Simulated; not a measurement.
## Wannier-function calculation of LaSb

The run: Wannier-function calculation of LaSb (4 atoms in the cell). Method and program: maximally localised Wannier functions of PBE bands, plane waves, PAW, no spin polarisation.

The structure was built on a prototype by a generator. The geometry comes from this level: r2SCAN. It belongs to a series of runs on one base structure; here: anion p.

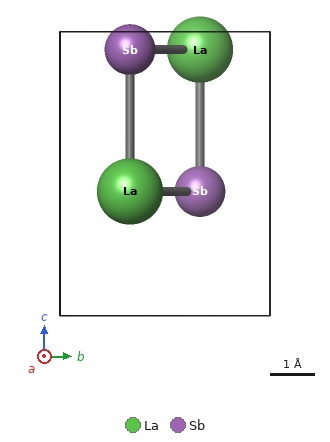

*The structure as given in the input (ball-and-stick view of the cell of the calculation, along the a axis).*

Near neighbours in the crystal (not all of them lie inside the picture): La has 5 Sb at 3.21 to 3.25 Å; Sb has 5 La at 3.21 to 3.25 Å.

## Input file
```yaml
crystal:
  lattice:
    - [5.5550743771, 0.0, 0.0]
    - [-2.7775371885, 4.8108355305, 0.0]
    - [0.0, 0.0, 6.5014741786]
  atoms:
    - { symbol: La, position: [0.3333333333, 0.6666666667, -0.0624990154] }
    - { symbol: La, position: [0.6666666667, 0.3333333333, 0.4375009846] }
    - { symbol: Sb, position: [0.3333333333, 0.6666666667, 0.4374990154] }
    - { symbol: Sb, position: [0.6666666667, 0.3333333333, 0.9374990154] }
kpoints:
  mp_grid: { grid: [6, 6, 4] }
  band_path:
    path:
      - [[0.0, 0.0, 0.0], [0.5, -9.653571959706e-18, -3.19000196101e-35], [0.3333333333333, 0.3333333333333, -2.903608966332e-35], [0.0, 0.0, 0.0], [-1.520479517694e-51, 5.528188058509e-52, 0.5], [0.5, -9.653571959706e-18, 0.5], [0.3333333333333, 0.3333333333333, 0.5], [-1.520479517694e-51, 5.528188058509e-52, 0.5]]
      - [[0.5, -9.653571959706e-18, 0.5], [0.5, -9.653571959706e-18, -3.19000196101e-35]]
      - [[0.3333333333333, 0.3333333333333, 0.5], [0.3333333333333, 0.3333333333333, -2.903608966332e-35]]
    npoints: 10
hamiltonian:
  xc: pbe
scf:
  occupations: { method: fermi_dirac, width: 0.02 }
  n_extra_bands: 6
output:
  forces: false
  stress: false
  eigenvalues: true
  wannier:
    kmesh: [6, 6, 4]
    projections: [{ species: Sb, l: p, shell: 5 }]
    minimise: true
    write_hr: true
    conv_tol: 1.0e-08
    max_iter: 3000
```

## File wannier.win
```
! dft wannier90 interface
! projections by site (counted from 0) and shell: 2 5P, 3 5P
! states of the run's bands (counted from 1): 21-26
! their least projectability: 0.6856
num_bands = 6
num_wann  = 6
num_iter  = 2000
conv_tol = 1e-8
conv_window = 5
guiding_centres = true
shell_list = 2 1
write_hr = true

begin unit_cell_cart
Ang
       5.5550743771111915  -2.8867616276060214e-11                      0.0
      -2.7775371885305957        4.810835530504742                      0.0
                      0.0                      0.0             6.5014741786
end unit_cell_cart

begin atoms_frac
La        0.3333333333333333       0.6666666666666666     -0.06249999999999998
La        0.6666666666666666       0.3333333333333333                   0.4375
Sb        0.3333333333333333       0.6666666666666666                   0.4375
Sb        0.6666666666666666       0.3333333333333333                   0.9375
end atoms_frac

mp_grid = 6 6 4
```

Command:
```bash
dft run input.yaml --threads 4 --pin off --max-ram 3686MiB --backend cpu --events-out ev --progress --plain --runs-dir out
```

## The program's output
```
Warning: the atoms were moved onto the symmetric positions of the space group found under crystal.symmetry.tolerance 1.0e-5 (fractional; no operation is sought that the atoms, as they stand in a round, miss by more than twice it, and no atom is moved by as much as it), and the run uses the moved positions. Before a round's move an operation carried an atom to 1.28e-5 Å from where it should land, the largest such distance. Atom 0 (counting from 0) moved farthest, by 6.40e-6 Å; the longest move in fractions of the cell, of whichever atom, is 0.09 of the tolerance, in 1 round. To run the atoms as typed, lower crystal.symmetry.tolerance until the operations that they miss are no longer found, or set crystal.symmetry.detect: false (a key that needs symmetry detection or time reversal refuses this as the deck is read). The positions used, in the order of the run's atom list: position: [0.3333333333333333, 0.6666666666666666, -0.06249999999999998]; position: [0.6666666666666666, 0.3333333333333333, 0.4375]; position: [0.3333333333333333, 0.6666666666666666, 0.4375]; position: [0.6666666666666666, 0.3333333333333333, 0.9375]; The lattice was moved too: crystal.lattice keeps the space group found at crystal.symmetry.tolerance 1.0e-5 only nearly: the operation that it misses by the most changes a squared length by the fraction 2.08e-11. The run uses the lattice that is a stretch of the typed one, with no rotation, onto the one that keeps every operation to a double's rounding (on a very oblique basis the stretch itself rounds by more); the deck's lattice vector that moved farthest moved by 3.10e-11 Å. To run the lattice as typed, set crystal.symmetry.detect: false, as for the atoms. crystal.lattice made exact, in Å and degrees: [[5.5550743771111915, -2.8867616276060214e-11, 0.0], [-2.7775371885305957, 4.810835530504742, 0.0], [0.0, 0.0, 6.5014741786]]. Pasted over the deck's crystal.lattice, beside positions in fractional coordinates, it runs the same cell (given as lengths and angles, that cell in the form's own orientation, a rigid turn of the misfit's size from the one run here, for which a checkpoint.post_process_only pass over this run's state can be refused: where this run relaxes nothing, give such a pass this deck's own crystal.lattice, as typed; behind a relaxation, as crystal.lattice, the state's own cell, identity.cell in its checkpoint.json), and a matrix so pasted ends this notice, except on a very skew basis of the lattice, where the rounding of the pasted numbers themselves can read as a misfit: the cell is then moved again, and that move is told again. The lattice as run is in this notice's lattice.as_run_ang field (Run.prep()["deck_notices"] in Python, the deck_notice line of an events file, deck_notices of dft run --dry-run=json, or deck_notices in record.json in the deck's checkpoint.write directory).
La: projections on atomic orbitals take those of the free atom [Kr 4d10] 4f0 5s2 5p6 5d1 6s2, of charge +0.00 (hamiltonian.pseudopotentials.projection_atoms); the dataset's partial waves leave at most 1.9e-5 of an orbital's norm unspanned inside its sphere
scf.n_extra_bands = 6 over 26 filled bands (N_el = 52.0): the run solves 32 bands
Engine: dft, aarch64-unknown-linux-gnu
Pseudopotentials: kind: paw
Pseudopotential: La, paw, valence charge 11, recommended cutoff 420 eV (normal), La.paw
Pseudopotential: Sb, paw, valence charge 15, recommended cutoff 420 eV (normal), Sb.paw
Functional definition: PBE
  parameter kappa = 0.804
  parameter beta = 0.06672455060314922
  exchange = pbe_x(kappa = kappa, mu = beta*pi^2/3)
  correlation = pbe_c(beta = beta)
Crystal: 4 atoms, lattice volume = 173.749 Å³
Basis set: ecut = 420 eV, 3405 PW (Γ)
Bands: 32, of which v1, the nominal top of the filled ones, is band 26 counted from 1 (25 counted from 0)
Symmetry: 24 space group operations
Space group: P63/mmc (ITA 194), of the structure as read, at distance tolerance 5.6e-5 Å
k-points: 21 of 144
Non-local potential: La, projectors of the file, l = 0: 3, l = 1: 2, l = 2: 2, l = 3: 3
Non-local potential: Sb, projectors of the file, l = 0: 2, l = 1: 2, l = 2: 2, l = 3: 2
PAW form: soft (Blöchl's): semilocal exchange-correlation on the pseudo side does not see the compensation charge
PAW one-centre angular grid: La, 590 points (default); XC on 64 Gauss nodes
PAW one-centre angular grid: Sb, 590 points (default); XC on 64 Gauss nodes
Initial density: superposition of atomic densities (neutral atoms: chi_scale 0, normalization atom), corrected by the library's trained network
Initial wavefunctions: pseudopotential atomic-orbital guess
Functional: x = pbe(κ = 0.804, μ = 0.2195149727645171), c = pbe(β = 0.06672455060314922)
SCF iter   1: F=—  HF=-25473.279997 eV  |F-HF|=—  |Δ(HF+E_count)|=         —  Δρ=1.76e-3  dr2=5.67e-3  ethr=1.77e-3  ⟨swp⟩=8.6  Hψ=3051  notcnv=0
preconditioner: auto → Resta (q_TF=auto, 2.231 Å⁻¹)  ε∞=7.0  [insulator: Δε(μ)=0.298 eV  Ē_g=4.605 eV  σ=0.020 eV  W_gap=0.57  n_scr=22 (ndim 8)  ℏωp=11.3 eV  f_vac=0.119  D(μ)=0.42/eV (n_scr^D=0)  ε∞_Penn≈7.0]
SCF iter   2: F=—  HF=-25473.277437 eV  |F-HF|=—  |Δ(HF+E_count)|=   2.56e-3  Δρ=1.01e-3  dr2=2.69e-3  ethr=1.09e-5  ⟨swp⟩=4.6  Hψ=1679  notcnv=0  defer=21
SCF iter   3: F=—  HF=-25473.277986 eV  |F-HF|=—  |Δ(HF+E_count)|=   5.49e-4  Δρ=3.97e-4  dr2=3.68e-4  ethr=5.17e-6  ⟨swp⟩=3.3  Hψ=1348  notcnv=0  defer=21
SCF iter   4: F=—  HF=-25473.278050 eV  |F-HF|=—  |Δ(HF+E_count)|=   6.38e-5  Δρ=1.54e-4  dr2=1.01e-4  ethr=7.08e-7  ⟨swp⟩=2.0  Hψ=1157  notcnv=0  defer=21
SCF iter   5: F=—  HF=-25473.278138 eV  |F-HF|=—  |Δ(HF+E_count)|=   8.82e-5  Δρ=5.47e-5  dr2=1.78e-5  ethr=1.94e-7  ⟨swp⟩=3.0  Hψ=1145  notcnv=0  defer=21
SCF iter   6: F=—  HF=-25473.278189 eV  |F-HF|=—  |Δ(HF+E_count)|=   5.02e-5  Δρ=2.66e-5  dr2=1.79e-6  ethr=3.42e-8  ⟨swp⟩=2.0  Hψ=836  notcnv=0  defer=21
SCF iter   7: F=—  HF=-25473.278191 eV  |F-HF|=—  |Δ(HF+E_count)|=   2.48e-6  Δρ=8.74e-6  dr2=1.99e-7  ethr=3.44e-9  ⟨swp⟩=2.2  Hψ=1209  notcnv=0  defer=21
SCF iter   8: F=-25473.278191 eV  HF=-25473.278191 eV  |F-HF|=1.38e-9  |Δ(HF+E_count)|=   1.46e-9  Δρ=1.55e-6  dr2=7.80e-9  ethr=1.92e-10  ⟨swp⟩=11.8  Hψ=2795  notcnv=0
SCF 1 converged in 8 iterations: F = -25473.278191 eV  dr2 = 7.80e-9
  greatest PAW one-centre occupation: 0.995 electrons in one spin orbital (limit 2), on the Sb atom at site 3 (counted from 0), in its partial waves of l = 2
NSCF: frozen V_eff on 93 k-points
NSCF: frozen V_eff on 25 k-points
WARN: eigensolver did not converge in 15 slots of this pass, the one above among them; of largest residual over every band (k=0): 1 band(s) unlocked (lowest unlocked band 31, counted from 0; max residual 3.43e-2 eV among the unlocked bands, 3.43e-2 eV over every band); of lowest unlocked band (k=6): band 30
the Wannier pass solved 25 of the 144 points of its mesh, and has the states at the others by symmetry: states obtained by the crystal's operations at points that were solved too leave a residual of 2.12e-13 eV (read by the count's bands and the next), within 5.56e-6 eV
SCF converged after 8 iterations
Free energy (F): -25473.278191 eV
Harris-Foulkes:  -25473.278191 eV  (|F-HF|=1.38e-9)
Internal energy: -25473.277662 eV  (E = F + TS)
E sigma→0 (E₀):  -25473.277927 eV
Entropy (-TS):   -0.000529 eV (-0.132 meV/atom)
Fermi energy:    7.067069 eV
--- Per-component energies (eV) ---
  E_band       = -570.916922
  E_kinetic    = 796.169143
  E_local      = -5058.155639  (includes V_loc(G=0)·N_el)
  E_nonlocal   = 918.115465
  E_hartree    = 2190.681621
  E_xc         = -554.073271
  E_vxc        = -485.641569  (∫ρ·V_xc dr)
  E_paw        = -19987.236792  (= ΣΔE_a)
  E_vpaw       = -1122.763160  (= ΣTr[D̂ρ^β])
  E_aug_tail   = -0.000003  (compensation charges beyond the density's cutoff)
  E_ewald      = -3778.778186
  E_smearing   = -0.000529  (= −TS)
  E_closure    = -0.000000  (closes the sum)
  Σ components = -25473.278191   (vs F -25473.278191, Δ=0.00e0)
--- Band table (eV; the first three rows and the last of 21) ---
  k-point 0: bands = ["-25.9504", "-25.9347", "-20.6620", "-20.6556", "-20.6523", "-20.6523", "-20.6521", "-20.6521", "-20.6369", "-20.6369", "-20.6343", "-20.6343", "-9.7165", "-9.6795", "-9.6795", "-9.6049", "-9.6049", "-9.5262", "-1.6894", "-1.2181", "5.4237", "5.4237", "5.4973", "5.4973", "5.7417", "7.0857", "7.8233", "7.8233", "8.2588", "8.6228", "8.6228", "8.7116"]
  k-point 1: bands = ["-25.9476", "-25.9365", "-20.6628", "-20.6583", "-20.6523", "-20.6523", "-20.6521", "-20.6521", "-20.6365", "-20.6365", "-20.6347", "-20.6347", "-9.6938", "-9.6682", "-9.6682", "-9.6155", "-9.6155", "-9.5599", "-1.4956", "-1.1439", "5.2092", "5.3464", "5.3464", "5.3771", "5.3771", "5.9376", "8.1720", "8.1720", "8.3469", "8.6282", "8.6282", "8.6481"]
  k-point 2: bands = ["-25.9415", "-25.9415", "-20.6623", "-20.6623", "-20.6523", "-20.6523", "-20.6523", "-20.6523", "-20.6356", "-20.6356", "-20.6356", "-20.6356", "-9.6415", "-9.6415", "-9.6415", "-9.6415", "-9.6323", "-9.6323", "-1.1753", "-1.1753", "4.9491", "4.9491", "5.2750", "5.2750", "5.2750", "5.2750", "8.5218", "8.5218", "8.5471", "8.5471", "8.5471", "8.5471"]
  k-point 20: bands = ["-25.9406", "-25.9406", "-20.6642", "-20.6642", "-20.6514", "-20.6514", "-20.6485", "-20.6485", "-20.6357", "-20.6357", "-20.6356", "-20.6356", "-9.7879", "-9.7879", "-9.6678", "-9.6678", "-9.5359", "-9.5359", "-0.8251", "-0.8251", "4.3805", "4.3805", "5.7184", "5.7184", "5.7608", "5.7608", "8.1293", "8.1293", "8.5274", "8.5274", "8.6404", "8.6404"]
Wannier search: line search 1 of at most 3000: gauge-dependent spread (as the search counts it) 0.7964114 Å², largest recent change 1.4e-2 Å² and fall left 4.6e-6 Å² against conv_tol 1.0e-8 Å², 0 stops escaped
```

## File wannier.spreads.toml
```
omega_i_ang2 = 27.550119007622385
omega_d_ang2 = 0.07622613083256295
omega_od_ang2 = 0.7201689414681559
omega_total_ang2 = 28.346514079923104
least_projectability = 0.6855875722761217
b_vectors_match_mmn = true
n_iter = 26
converged = true
rejected_fitted_steps = 1

[[wannier]]
r = [2.8398424296451603, 1.6652935209924111, 6.09513204239454]
spread = 4.695663479874042

[[wannier]]
r = [0.06230462736469967, 3.1455414133707595, 2.8443949531600183]
spread = 4.695663481600526

[[wannier]]
r = [-0.06071913121903337, 3.2689105913023146, 2.8443949530753825]
spread = 4.695744088890507

[[wannier]]
r = [2.7168174437351142, 1.54192556691908, 6.095132042468451]
spread = 4.695744089622991

[[wannier]]
r = [2.777448997149234, 1.6036118540326496, 6.09513204230713]
spread = 4.781849469807497

[[wannier]]
r = [-0.00008819139273168849, 3.207223674741798, 2.8443949531052275]
spread = 4.781849470127661

[[curvature_check]]
after_line_search = 8
omega_tilde_before_ang2 = 0.7964007077043793
krylov_steps = 27
lowest_ritz_value_ang2 = -4.50222184542052e-5
residual_ang2 = 3.0905454168971233e-16
settled = true
first_negative_step = 6
curvature_along_ang2 = -4.502221845420517e-5
angle_rad = 0.169083744710551
omega_tilde_after_ang2 = 0.7963992650616705
outcome = "escaped"

[[curvature_check]]
after_line_search = 26
omega_tilde_before_ang2 = 0.7963950723007188
krylov_steps = 29
lowest_ritz_value_ang2 = -8.273095525802036e-10
residual_ang2 = 3.705037753257297e-18
settled = true
first_negative_step = 15
curvature_along_ang2 = -8.273095525802036e-10
angle_rad = 0.0
omega_tilde_lowest_ang2 = 0.7963950723007188
outcome = "no-descent"
```

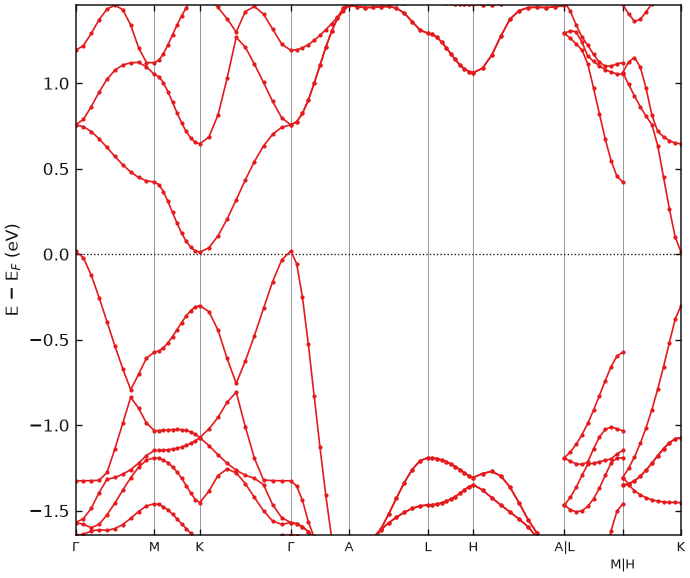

*Band structure along Γ–M–K–Γ–A–L–H–A|L–M|H–K, with energies from the Fermi level.*

## Results in brief

```tsv
quantity	value
outcome	converged
space group (tolerance 0.01 Å)	P6₃/mmc (194)
electrons treated	52
free energy	−25473.2782 eV
total spread of the Wannier functions	28.347 Å²
Fermi energy	7.067 eV
band gap	none (metallic)
hardware	4 threads of Arm Neoverse V2, 24 GiB of memory available, shared host
wall time	11 s (CPU time 41 s)
peak memory	0.58 GiB
```

## Notes

Warnings of the run: the eigensolver left some states unconverged; the structure was made exactly symmetric.
